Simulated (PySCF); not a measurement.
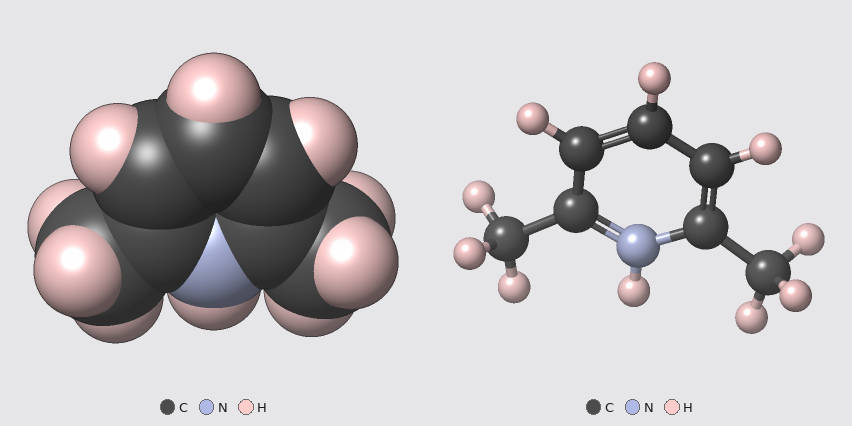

The same structure drawn twice, from different directions.

State: charge +1, singlet.

Give the formula.

Answer. C₇H₁₀N⁺, 18 atoms: 7 carbon, 10 hydrogen and 1 nitrogen.

Count the bonded pairs by element.

Answer. 9 C–H, 6 C–C, 2 C–N, 1 N–H.

Give a SMILES string for it.

Answer. Cc1cccc(C)[nH+]1

The parts below concern this one geometry. Atoms keep their numbers from picture to picture. The geometry was computed by an optimisation with PBE0-D3(BJ)/def2-SVP. No frequency run is at hand to confirm it as a minimum.

## Spin–spin coupling

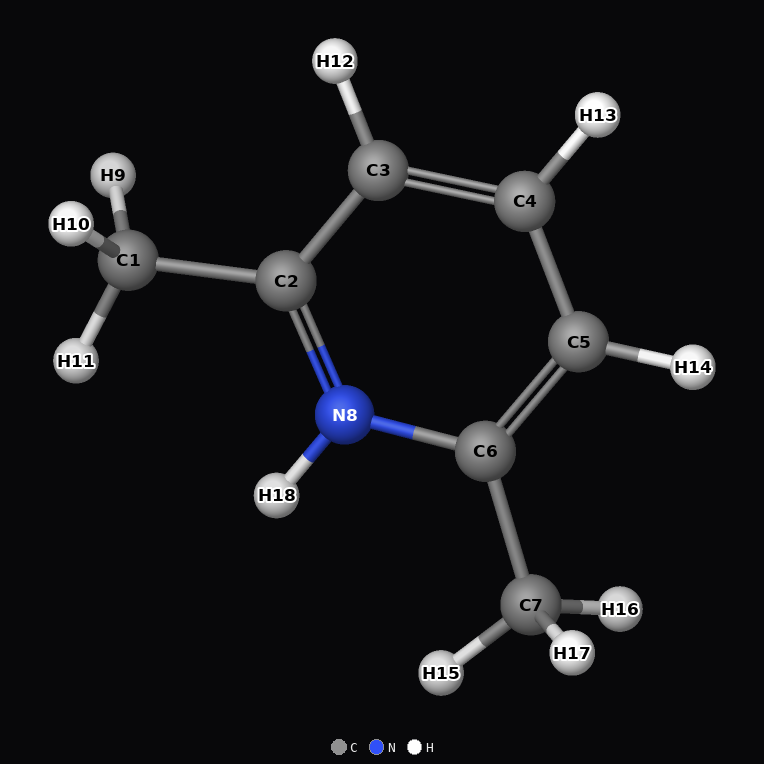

No frequency run is at hand to confirm it as a minimum. Level of theory: B3LYP/pcJ-1 indirect spin-spin coupling, non-relativistic, gas phase (PySCF 2.14.0). Isotopes: 13C, 1H, 15N.

Give the spin–spin coupling constants of these pairs, with the number of bonds between them: C2/N8, C6/N8, N8/H18, C7/N8, C4/N8, N8/H12, N8/H11, N8/H17, N8/H10, N8/H16, N8/H14.

| pair | bonds apart | J (Hz) |
| --- | --- | --- |
| C2, N8 | 1 | −13.4 |
| C6, N8 | 1 | −13.3 |
| N8, H18 | 1 | −96.4 |
| C7, N8 | 2 | −1.9 |
| C4, N8 | 3 | −4.4 |
| N8, H12 | 3 | −4.5 |
| N8, H11 | 3 | −4.8 |
| N8, H17 | 3 | −3.0 |
| N8, H10 | 3 | −3.0 |
| N8, H16 | 3 | −3.3 |
| N8, H14 | 3 | −4.5 |

## Bond orders

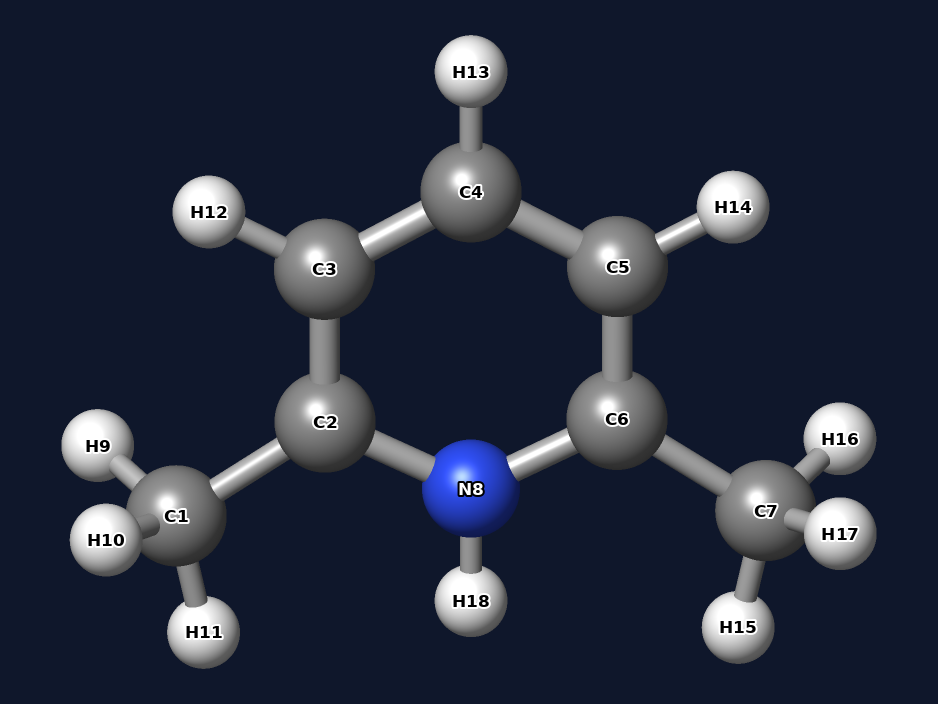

The thickness of each stick grows with its Mayer bond order. No frequency run is at hand to confirm it as a minimum. Method: PBE0/pcSseg-1 (PySCF 2.14.0).

List the Mayer bond orders of C3–C4, C4–H13, C2–C3, C3–H12, C1–C2, C2–N8, C1–H11, C1–H9, C1–H10, N8–H18 (one bond of each equivalent set). Atoms whose distances differ by more than 0.02 Å in this geometry are listed apart.

```json
{"bond": "C3–C4", "Mayer order": "1.41", "length (Å)": "1.393"}
{"bond": "C4–H13", "Mayer order": "0.95", "length (Å)": "1.093"}
{"bond": "C2–C3", "Mayer order": "1.36", "length (Å)": "1.389"}
{"bond": "C3–H12", "Mayer order": "0.97", "length (Å)": "1.091"}
{"bond": "C1–C2", "Mayer order": "1.07", "length (Å)": "1.488"}
{"bond": "C2–N8", "Mayer order": "1.20", "length (Å)": "1.353"}
{"bond": "C1–H11", "Mayer order": "0.94", "length (Å)": "1.099"}
{"bond": "C1–H9", "Mayer order": "0.93", "length (Å)": "1.100"}
{"bond": "C1–H10", "Mayer order": "0.93", "length (Å)": "1.101"}
{"bond": "N8–H18", "Mayer order": "0.89", "length (Å)": "1.019"}
```

## NMR shielding

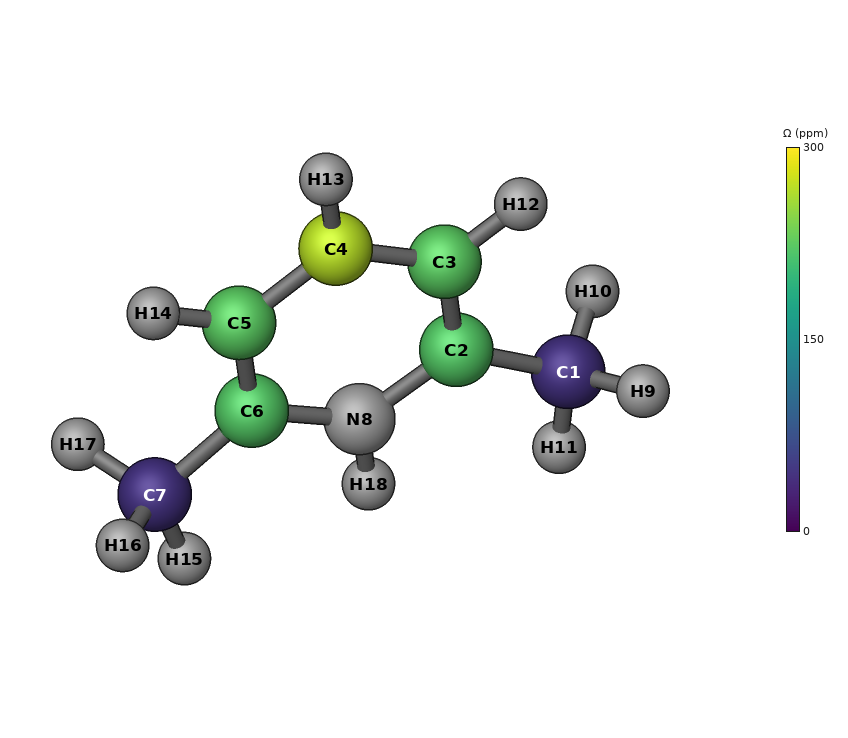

The C atoms are coloured by the span of their shielding tensor. No frequency run is at hand to confirm it as a minimum. Method: GIAO PBE0/pcSseg-1 NMR shielding, non-relativistic, gas phase (PySCF 2.14.0). Principal shieldings σ11 ≤ σ22 ≤ σ33, span Ω = σ33 − σ11, skew κ = 3(σiso − σ22)/Ω.

Which C atom has the most anisotropic shielding?

Answer. C4, with a span of 268 ppm.

Give the shielding tensors of the C atoms.

```csv
atom,σ11,σ22,σ33,σiso,Ω,κ
"C1, C7",143.8,151.3,188.8,161.3,45.0,0.67
"C2, C6",−70.5,−5.6,150.7,24.9,221.3,0.41
"C3, C5",−50.3,33.1,174.0,52.3,224.3,0.26
C4,−87.4,−6.1,180.4,28.9,267.8,0.39
```

Shieldings and span in ppm.

Wall times with 18 atoms in the input: PBE0/pcSseg-1 NMR shielding, 24 s; PBE0-D3(BJ)/def2-SVP geometry optimisation, 79 s; B3LYP/pcJ-1 indirect spin-spin coupling, 94 s. They ran on one thread of Arm Neoverse V1. This isn't a like-for-like benchmark. The hosts were shared with other jobs.
